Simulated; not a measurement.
## Molecular dynamics of SiN2H5SF (part 1 of 4)

- system: SiN2H5SF
- method: RKS BHLYP-D4/def2-SVP

It belongs to a series of runs on one base structure; here: dynamics from the highest image of the converged band.

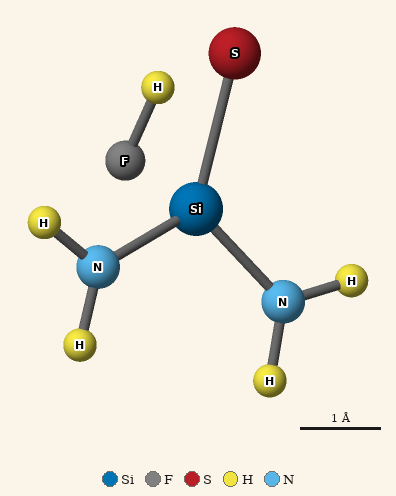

Fig. 1: The structure as given in the input (ball-and-stick view, seen at a tilt).

### Input
```yaml
crystal:
  periodic: [false, false, false]
  atoms:
    - { symbol: Si, position_ang: [-0.043136, -0.031137, 0.346003] }
    - { symbol: F, position_ang: [1.748846, -0.643748, -0.142351] }
    - { symbol: S, position_ang: [0.543964, -0.502634, 2.220475] }
    - { symbol: H, position_ang: [1.742689, -0.78255, 0.926235] }
    - { symbol: "N", position_ang: [-0.105326, 1.553402, -0.214948] }
    - { symbol: "N", position_ang: [-1.070642, -1.005561, -0.560971] }
    - { symbol: H, position_ang: [-0.456067, 1.838109, -1.112348] }
    - { symbol: H, position_ang: [0.35412, 2.293513, 0.286267] }
    - { symbol: H, position_ang: [-1.468711, -0.759611, -1.45004] }
    - { symbol: H, position_ang: [-1.245634, -1.959681, -0.298322] }
basis:
  gaussian: { orbitals: def2-SVP }
hamiltonian:
  xc: { name: BHLYP }
  dispersion: d4
md:
  timestep: 0.5
  n_steps: 200
  ensemble: nve
  temperature: 100.0
  initial_velocities: maxwell_boltzmann
  seed: 11190
```

Run on 2 threads of Arm Neoverse V1, 24 GiB of memory available, shared host.

Launched with:
```bash
dft run input.yaml --threads 2 --pin off --max-ram 3072MiB --backend cpu --events-out ev --progress --plain --runs-dir out
```

### What the program printed
```
Engine: dft, aarch64-unknown-linux-gnu
Functional definition: BHLYP
  parameter a = 0.5
  exchange = (1 - a)*b88_x + a*exact_x
  correlation = lyp_c
1074 factors; integrals over basis functions are off by at most 3.4e-4 eV
mean field evaluation 1: about -24473.7645 eV, gradient 6.0e1 eV
mean field evaluation 2: about -24474.3862 eV, gradient 5.6e1 eV
mean field evaluation 4: about -24480.5675 eV, gradient 1.2e0 eV
mean field evaluation 8: about -24480.5982 eV, gradient 5.2e-2 eV
mean field -24480.59821101 eV, -899.6453907091 hartree, gradient 5.4e-5 eV, S^2 0.000000; 0 other end points of the search recorded, 0 dependent functions left out
the calculation of the forces begins
reference -24480.59836361 eV, -899.6453963171 hartree; 29, 29 occupied and 74, 74 virtual orbitals, 1074 factors
md step     0: t =     0.00 fs  T =   100.0 K  F+E_penalty+E_count = -24480.90944326 eV  E_kin = 0.103408 eV  conserved = -24480.80603526 eV  (25 SCF iters)
these checks for a lower state are left out or cut short: starts, cluster_reference, orbital_swaps, neighbouring_geometries, increment
1074 factors; integrals over basis functions are off by at most 3.4e-4 eV
mean field evaluation 16: about -24480.5671 eV, gradient 8.6e-1 eV
mean field -24480.59521077 eV, -899.6452804523 hartree, gradient 1.7e-5 eV, S^2 0.000000; 0 other end points of the search recorded, 0 dependent functions left out
the calculation of the forces begins
reference -24480.59536349 eV, -899.6452860648 hartree; 29, 29 occupied and 74, 74 virtual orbitals, 1074 factors
md step     1: t =     0.50 fs  T =    96.8 K  F+E_penalty+E_count = -24480.90607486 eV  E_kin = 0.100113 eV  conserved = -24480.80596201 eV  (31 SCF iters)
[... from here on the SCF iterations and repeated set-up lines of each step are left out, up to the last step ...]
md step     2: t =     1.00 fs  T =    88.5 K  F+E_penalty+E_count = -24480.89724382 eV  E_kin = 0.091509 eV  conserved = -24480.80573503 eV  (25 SCF iters)
md step     3: t =     1.50 fs  T =    78.4 K  F+E_penalty+E_count = -24480.88651223 eV  E_kin = 0.081047 eV  conserved = -24480.80546522 eV  (25 SCF iters)
md step     4: t =     2.00 fs  T =    70.4 K  F+E_penalty+E_count = -24480.87805688 eV  E_kin = 0.072757 eV  conserved = -24480.80530025 eV  (25 SCF iters)
md step     5: t =     2.50 fs  T =    66.8 K  F+E_penalty+E_count = -24480.87442521 eV  E_kin = 0.069095 eV  conserved = -24480.80533001 eV  (25 SCF iters)
md step     6: t =     3.00 fs  T =    67.4 K  F+E_penalty+E_count = -24480.87518041 eV  E_kin = 0.069657 eV  conserved = -24480.80552390 eV  (25 SCF iters)
md step     7: t =     3.50 fs  T =    69.2 K  F+E_penalty+E_count = -24480.87735299 eV  E_kin = 0.071596 eV  conserved = -24480.80575728 eV  (25 SCF iters)
md step     8: t =     4.00 fs  T =    69.1 K  F+E_penalty+E_count = -24480.87731927 eV  E_kin = 0.071420 eV  conserved = -24480.80589911 eV  (25 SCF iters)
md step     9: t =     4.50 fs  T =    64.7 K  F+E_penalty+E_count = -24480.87281327 eV  E_kin = 0.066927 eV  conserved = -24480.80588620 eV  (25 SCF iters)
md step    10: t =     5.00 fs  T =    56.3 K  F+E_penalty+E_count = -24480.86395047 eV  E_kin = 0.058213 eV  conserved = -24480.80573780 eV  (25 SCF iters)
md step    11: t =     5.50 fs  T =    45.9 K  F+E_penalty+E_count = -24480.85297726 eV  E_kin = 0.047449 eV  conserved = -24480.80552861 eV  (25 SCF iters)
md step    12: t =     6.00 fs  T =    36.5 K  F+E_penalty+E_count = -24480.84312670 eV  E_kin = 0.037777 eV  conserved = -24480.80534952 eV  (24 SCF iters)
md step    13: t =     6.50 fs  T =    30.9 K  F+E_penalty+E_count = -24480.83718825 eV  E_kin = 0.031914 eV  conserved = -24480.80527398 eV  (25 SCF iters)
md step    14: t =     7.00 fs  T =    30.0 K  F+E_penalty+E_count = -24480.83634112 eV  E_kin = 0.031007 eV  conserved = -24480.80533404 eV  (25 SCF iters)
md step    15: t =     7.50 fs  T =    33.0 K  F+E_penalty+E_count = -24480.83964546 eV  E_kin = 0.034137 eV  conserved = -24480.80550891 eV  (25 SCF iters)
md step    16: t =     8.00 fs  T =    37.4 K  F+E_penalty+E_count = -24480.84437667 eV  E_kin = 0.038647 eV  conserved = -24480.80572933 eV  (25 SCF iters)
md step    17: t =     8.50 fs  T =    39.9 K  F+E_penalty+E_count = -24480.84712629 eV  E_kin = 0.041227 eV  conserved = -24480.80589905 eV  (25 SCF iters)
md step    18: t =     9.00 fs  T =    38.1 K  F+E_penalty+E_count = -24480.84531520 eV  E_kin = 0.039384 eV  conserved = -24480.80593113 eV  (25 SCF iters)
md step    19: t =     9.50 fs  T =    31.7 K  F+E_penalty+E_count = -24480.83853176 eV  E_kin = 0.032740 eV  conserved = -24480.80579207 eV  (27 SCF iters)
md step    20: t =    10.00 fs  T =    22.7 K  F+E_penalty+E_count = -24480.82900877 eV  E_kin = 0.023474 eV  conserved = -24480.80553437 eV  (25 SCF iters)
md step    21: t =    10.50 fs  T =    15.0 K  F+E_penalty+E_count = -24480.82076763 eV  E_kin = 0.015480 eV  conserved = -24480.80528733 eV  (25 SCF iters)
md step    22: t =    11.00 fs  T =    12.0 K  F+E_penalty+E_count = -24480.81762315 eV  E_kin = 0.012435 eV  conserved = -24480.80518794 eV  (25 SCF iters)
md step    23: t =    11.50 fs  T =    15.3 K  F+E_penalty+E_count = -24480.82110685 eV  E_kin = 0.015817 eV  conserved = -24480.80529033 eV  (24 SCF iters)
md step    24: t =    12.00 fs  T =    23.3 K  F+E_penalty+E_count = -24480.82965210 eV  E_kin = 0.024124 eV  conserved = -24480.80552769 eV  (25 SCF iters)
md step    25: t =    12.50 fs  T =    32.7 K  F+E_penalty+E_count = -24480.83959269 eV  E_kin = 0.033829 eV  conserved = -24480.80576331 eV  (24 SCF iters)
md step    26: t =    13.00 fs  T =    40.0 K  F+E_penalty+E_count = -24480.84723775 eV  E_kin = 0.041357 eV  conserved = -24480.80588070 eV  (24 SCF iters)
md step    27: t =    13.50 fs  T =    43.4 K  F+E_penalty+E_count = -24480.85068064 eV  E_kin = 0.044839 eV  conserved = -24480.80584153 eV  (25 SCF iters)
md step    28: t =    14.00 fs  T =    43.3 K  F+E_penalty+E_count = -24480.85044091 eV  E_kin = 0.044755 eV  conserved = -24480.80568553 eV  (25 SCF iters)
md step    29: t =    14.50 fs  T =    42.0 K  F+E_penalty+E_count = -24480.84888852 eV  E_kin = 0.043393 eV  conserved = -24480.80549600 eV  (25 SCF iters)
md step    30: t =    15.00 fs  T =    42.2 K  F+E_penalty+E_count = -24480.84895461 eV  E_kin = 0.043594 eV  conserved = -24480.80536031 eV  (25 SCF iters)
md step    31: t =    15.50 fs  T =    45.9 K  F+E_penalty+E_count = -24480.85275425 eV  E_kin = 0.047416 eV  conserved = -24480.80533828 eV  (25 SCF iters)
md step    32: t =    16.00 fs  T =    53.4 K  F+E_penalty+E_count = -24480.86063332 eV  E_kin = 0.055190 eV  conserved = -24480.80544342 eV  (25 SCF iters)
md step    33: t =    16.50 fs  T =    63.2 K  F+E_penalty+E_count = -24480.87095317 eV  E_kin = 0.065315 eV  conserved = -24480.80563794 eV  (25 SCF iters)
md step    34: t =    17.00 fs  T =    72.4 K  F+E_penalty+E_count = -24480.88069270 eV  E_kin = 0.074849 eV  conserved = -24480.80584336 eV  (25 SCF iters)
md step    35: t =    17.50 fs  T =    78.1 K  F+E_penalty+E_count = -24480.88668991 eV  E_kin = 0.080723 eV  conserved = -24480.80596642 eV  (25 SCF iters)
md step    36: t =    18.00 fs  T =    78.5 K  F+E_penalty+E_count = -24480.88709772 eV  E_kin = 0.081160 eV  conserved = -24480.80593739 eV  (25 SCF iters)
md step    37: t =    18.50 fs  T =    74.2 K  F+E_penalty+E_count = -24480.88243983 eV  E_kin = 0.076688 eV  conserved = -24480.80575205 eV  (25 SCF iters)
md step    38: t =    19.00 fs  T =    67.8 K  F+E_penalty+E_count = -24480.87563088 eV  E_kin = 0.070138 eV  conserved = -24480.80549273 eV  (25 SCF iters)
md step    39: t =    19.50 fs  T =    63.2 K  F+E_penalty+E_count = -24480.87067674 eV  E_kin = 0.065378 eV  conserved = -24480.80529871 eV  (24 SCF iters)
md step    40: t =    20.00 fs  T =    63.1 K  F+E_penalty+E_count = -24480.87054856 eV  E_kin = 0.065265 eV  conserved = -24480.80528356 eV  (24 SCF iters)
md step    41: t =    20.50 fs  T =    67.7 K  F+E_penalty+E_count = -24480.87547689 eV  E_kin = 0.070022 eV  conserved = -24480.80545519 eV  (26 SCF iters)
md step    42: t =    21.00 fs  T =    74.6 K  F+E_penalty+E_count = -24480.88283410 eV  E_kin = 0.077124 eV  conserved = -24480.80571029 eV  (25 SCF iters)
md step    43: t =    21.50 fs  T =    80.0 K  F+E_penalty+E_count = -24480.88868493 eV  E_kin = 0.082776 eV  conserved = -24480.80590865 eV  (25 SCF iters)
md step    44: t =    22.00 fs  T =    81.2 K  F+E_penalty+E_count = -24480.88992075 eV  E_kin = 0.083961 eV  conserved = -24480.80595944 eV  (25 SCF iters)
md step    45: t =    22.50 fs  T =    77.2 K  F+E_penalty+E_count = -24480.88568447 eV  E_kin = 0.079827 eV  conserved = -24480.80585752 eV  (25 SCF iters)
md step    46: t =    23.00 fs  T =    69.5 K  F+E_penalty+E_count = -24480.87749823 eV  E_kin = 0.071833 eV  conserved = -24480.80566527 eV  (25 SCF iters)
md step    47: t =    23.50 fs  T =    60.8 K  F+E_penalty+E_count = -24480.86832415 eV  E_kin = 0.062852 eV  conserved = -24480.80547172 eV  (25 SCF iters)
md step    48: t =    24.00 fs  T =    54.0 K  F+E_penalty+E_count = -24480.86117502 eV  E_kin = 0.055820 eV  conserved = -24480.80535513 eV  (25 SCF iters)
md step    49: t =    24.50 fs  T =    50.8 K  F+E_penalty+E_count = -24480.85787377 eV  E_kin = 0.052516 eV  conserved = -24480.80535818 eV  (25 SCF iters)
md step    50: t =    25.00 fs  T =    51.2 K  F+E_penalty+E_count = -24480.85837334 eV  E_kin = 0.052897 eV  conserved = -24480.80547625 eV  (25 SCF iters)
md step    51: t =    25.50 fs  T =    53.4 K  F+E_penalty+E_count = -24480.86083369 eV  E_kin = 0.055175 eV  conserved = -24480.80565840 eV  (25 SCF iters)
md step    52: t =    26.00 fs  T =    54.8 K  F+E_penalty+E_count = -24480.86243772 eV  E_kin = 0.056616 eV  conserved = -24480.80582173 eV  (25 SCF iters)
md step    53: t =    26.50 fs  T =    53.0 K  F+E_penalty+E_count = -24480.86070126 eV  E_kin = 0.054821 eV  conserved = -24480.80588035 eV  (25 SCF iters)
md step    54: t =    27.00 fs  T =    47.4 K  F+E_penalty+E_count = -24480.85480215 eV  E_kin = 0.049016 eV  conserved = -24480.80578638 eV  (25 SCF iters)
md step    55: t =    27.50 fs  T =    39.4 K  F+E_penalty+E_count = -24480.84628403 eV  E_kin = 0.040716 eV  conserved = -24480.80556780 eV  (24 SCF iters)
md step    56: t =    28.00 fs  T =    32.1 K  F+E_penalty+E_count = -24480.83857312 eV  E_kin = 0.033240 eV  conserved = -24480.80533354 eV  (24 SCF iters)
md step    57: t =    28.50 fs  T =    29.1 K  F+E_penalty+E_count = -24480.83528522 eV  E_kin = 0.030066 eV  conserved = -24480.80521927 eV  (25 SCF iters)
md step    58: t =    29.00 fs  T =    31.8 K  F+E_penalty+E_count = -24480.83817238 eV  E_kin = 0.032876 eV  conserved = -24480.80529640 eV  (25 SCF iters)
md step    59: t =    29.50 fs  T =    39.2 K  F+E_penalty+E_count = -24480.84605310 eV  E_kin = 0.040534 eV  conserved = -24480.80551921 eV  (25 SCF iters)
md step    60: t =    30.00 fs  T =    48.1 K  F+E_penalty+E_count = -24480.85549840 eV  E_kin = 0.049739 eV  conserved = -24480.80575970 eV  (25 SCF iters)
md step    61: t =    30.50 fs  T =    55.0 K  F+E_penalty+E_count = -24480.86276522 eV  E_kin = 0.056868 eV  conserved = -24480.80589718 eV  (25 SCF iters)
md step    62: t =    31.00 fs  T =    57.8 K  F+E_penalty+E_count = -24480.86565925 eV  E_kin = 0.059775 eV  conserved = -24480.80588465 eV  (27 SCF iters)
md step    63: t =    31.50 fs  T =    56.6 K  F+E_penalty+E_count = -24480.86430855 eV  E_kin = 0.058554 eV  conserved = -24480.80575450 eV  (25 SCF iters)
md step    64: t =    32.00 fs  T =    53.3 K  F+E_penalty+E_count = -24480.86071267 eV  E_kin = 0.055130 eV  conserved = -24480.80558258 eV  (25 SCF iters)
md step    65: t =    32.50 fs  T =    50.4 K  F+E_penalty+E_count = -24480.85758153 eV  E_kin = 0.052136 eV  conserved = -24480.80544572 eV  (25 SCF iters)
md step    66: t =    33.00 fs  T =    50.0 K  F+E_penalty+E_count = -24480.85711328 eV  E_kin = 0.051718 eV  conserved = -24480.80539496 eV  (25 SCF iters)
md step    67: t =    33.50 fs  T =    52.9 K  F+E_penalty+E_count = -24480.86016644 eV  E_kin = 0.054723 eV  conserved = -24480.80544336 eV  (25 SCF iters)
md step    68: t =    34.00 fs  T =    58.5 K  F+E_penalty+E_count = -24480.86603735 eV  E_kin = 0.060471 eV  conserved = -24480.80556617 eV  (25 SCF iters)
md step    69: t =    34.50 fs  T =    64.9 K  F+E_penalty+E_count = -24480.87285440 eV  E_kin = 0.067146 eV  conserved = -24480.80570838 eV  (25 SCF iters)
md step    70: t =    35.00 fs  T =    70.3 K  F+E_penalty+E_count = -24480.87845377 eV  E_kin = 0.072652 eV  conserved = -24480.80580180 eV  (25 SCF iters)
md step    71: t =    35.50 fs  T =    73.2 K  F+E_penalty+E_count = -24480.88144932 eV  E_kin = 0.075656 eV  conserved = -24480.80579284 eV  (25 SCF iters)
md step    72: t =    36.00 fs  T =    73.9 K  F+E_penalty+E_count = -24480.88204997 eV  E_kin = 0.076375 eV  conserved = -24480.80567541 eV  (25 SCF iters)
md step    73: t =    36.50 fs  T =    74.1 K  F+E_penalty+E_count = -24480.88211528 eV  E_kin = 0.076604 eV  conserved = -24480.80551132 eV  (25 SCF iters)
md step    74: t =    37.00 fs  T =    76.2 K  F+E_penalty+E_count = -24480.88417860 eV  E_kin = 0.078771 eV  conserved = -24480.80540719 eV  (24 SCF iters)
md step    75: t =    37.50 fs  T =    81.6 K  F+E_penalty+E_count = -24480.88981813 eV  E_kin = 0.084371 eV  conserved = -24480.80544685 eV  (25 SCF iters)
md step    76: t =    38.00 fs  T =    89.7 K  F+E_penalty+E_count = -24480.89840977 eV  E_kin = 0.092787 eV  conserved = -24480.80562314 eV  (25 SCF iters)
md step    77: t =    38.50 fs  T =    98.1 K  F+E_penalty+E_count = -24480.90724556 eV  E_kin = 0.101409 eV  conserved = -24480.80583658 eV  (25 SCF iters)
md step    78: t =    39.00 fs  T =   103.5 K  F+E_penalty+E_count = -24480.91303083 eV  E_kin = 0.107066 eV  conserved = -24480.80596524 eV  (25 SCF iters)
md step    79: t =    39.50 fs  T =   104.2 K  F+E_penalty+E_count = -24480.91373876 eV  E_kin = 0.107796 eV  conserved = -24480.80594271 eV  (25 SCF iters)
md step    80: t =    40.00 fs  T =   100.4 K  F+E_penalty+E_count = -24480.90965597 eV  E_kin = 0.103870 eV  conserved = -24480.80578588 eV  (25 SCF iters)
md step    81: t =    40.50 fs  T =    94.4 K  F+E_penalty+E_count = -24480.90316668 eV  E_kin = 0.097597 eV  conserved = -24480.80556961 eV  (25 SCF iters)
md step    82: t =    41.00 fs  T =    89.2 K  F+E_penalty+E_count = -24480.89762110 eV  E_kin = 0.092239 eV  conserved = -24480.80538166 eV  (25 SCF iters)
md step    83: t =    41.50 fs  T =    87.7 K  F+E_penalty+E_count = -24480.89595912 eV  E_kin = 0.090670 eV  conserved = -24480.80528951 eV  (25 SCF iters)
md step    84: t =    42.00 fs  T =    91.2 K  F+E_penalty+E_count = -24480.89963006 eV  E_kin = 0.094305 eV  conserved = -24480.80532501 eV  (26 SCF iters)
md step    85: t =    42.50 fs  T =    99.2 K  F+E_penalty+E_count = -24480.90807810 eV  E_kin = 0.102597 eV  conserved = -24480.80548078 eV  (25 SCF iters)
md step    86: t =    43.00 fs  T =   109.4 K  F+E_penalty+E_count = -24480.91887009 eV  E_kin = 0.113159 eV  conserved = -24480.80571094 eV  (25 SCF iters)
md step    87: t =    43.50 fs  T =   118.5 K  F+E_penalty+E_count = -24480.92845255 eV  E_kin = 0.122517 eV  conserved = -24480.80593572 eV  (31 SCF iters)
md step    88: t =    44.00 fs  T =   123.2 K  F+E_penalty+E_count = -24480.93342922 eV  E_kin = 0.127369 eV  conserved = -24480.80606017 eV  (31 SCF iters)
md step    89: t =    44.50 fs  T =   121.9 K  F+E_penalty+E_count = -24480.93203531 eV  E_kin = 0.126023 eV  conserved = -24480.80601219 eV  (31 SCF iters)
md step    90: t =    45.00 fs  T =   115.5 K  F+E_penalty+E_count = -24480.92520254 eV  E_kin = 0.119412 eV  conserved = -24480.80579047 eV  (31 SCF iters)
md step    91: t =    45.50 fs  T =   107.4 K  F+E_penalty+E_count = -24480.91650003 eV  E_kin = 0.111009 eV  conserved = -24480.80549068 eV  (25 SCF iters)
md step    92: t =    46.00 fs  T =   101.9 K  F+E_penalty+E_count = -24480.91061727 eV  E_kin = 0.105347 eV  conserved = -24480.80526978 eV  (25 SCF iters)
md step    93: t =    46.50 fs  T =   102.2 K  F+E_penalty+E_count = -24480.91096704 eV  E_kin = 0.105714 eV  conserved = -24480.80525348 eV  (24 SCF iters)
md step    94: t =    47.00 fs  T =   108.7 K  F+E_penalty+E_count = -24480.91780339 eV  E_kin = 0.112355 eV  conserved = -24480.80544888 eV  (24 SCF iters)
md step    95: t =    47.50 fs  T =   118.4 K  F+E_penalty+E_count = -24480.92812589 eV  E_kin = 0.122387 eV  conserved = -24480.80573932 eV  (24 SCF iters)
md step    96: t =    48.00 fs  T =   127.1 K  F+E_penalty+E_count = -24480.93743629 eV  E_kin = 0.131469 eV  conserved = -24480.80596710 eV  (25 SCF iters)
md step    97: t =    48.50 fs  T =   131.6 K  F+E_penalty+E_count = -24480.94213415 eV  E_kin = 0.136102 eV  conserved = -24480.80603206 eV  (25 SCF iters)
md step    98: t =    49.00 fs  T =   130.7 K  F+E_penalty+E_count = -24480.94108582 eV  E_kin = 0.135153 eV  conserved = -24480.80593242 eV  (25 SCF iters)
md step    99: t =    49.50 fs  T =   125.7 K  F+E_penalty+E_count = -24480.93571552 eV  E_kin = 0.129977 eV  conserved = -24480.80573851 eV  (25 SCF iters)
md step   100: t =    50.00 fs  T =   119.4 K  F+E_penalty+E_count = -24480.92896739 eV  E_kin = 0.123428 eV  conserved = -24480.80553948 eV  (25 SCF iters)
md step   101: t =    50.50 fs  T =   114.6 K  F+E_penalty+E_count = -24480.92392241 eV  E_kin = 0.118517 eV  conserved = -24480.80540506 eV  (24 SCF iters)
md step   102: t =    51.00 fs  T =   113.4 K  F+E_penalty+E_count = -24480.92268070 eV  E_kin = 0.117309 eV  conserved = -24480.80537194 eV  (24 SCF iters)
md step   103: t =    51.50 fs  T =   116.4 K  F+E_penalty+E_count = -24480.92575983 eV  E_kin = 0.120316 eV  conserved = -24480.80544339 eV  (23 SCF iters)
md step   104: t =    52.00 fs  T =   122.3 K  F+E_penalty+E_count = -24480.93204027 eV  E_kin = 0.126449 eV  conserved = -24480.80559119 eV  (25 SCF iters)
md step   105: t =    52.50 fs  T =   129.1 K  F+E_penalty+E_count = -24480.93922743 eV  E_kin = 0.133468 eV  conserved = -24480.80575985 eV  (27 SCF iters)
md step   106: t =    53.00 fs  T =   134.3 K  F+E_penalty+E_count = -24480.94473739 eV  E_kin = 0.138855 eV  conserved = -24480.80588242 eV  (24 SCF iters)
```

The BHLYP-D4/def2-SVP dynamics run behind this (10 atoms in its input) took 8.3 min on 2 threads of Arm Neoverse V1. The machine was shared with other jobs. The program was a development build.
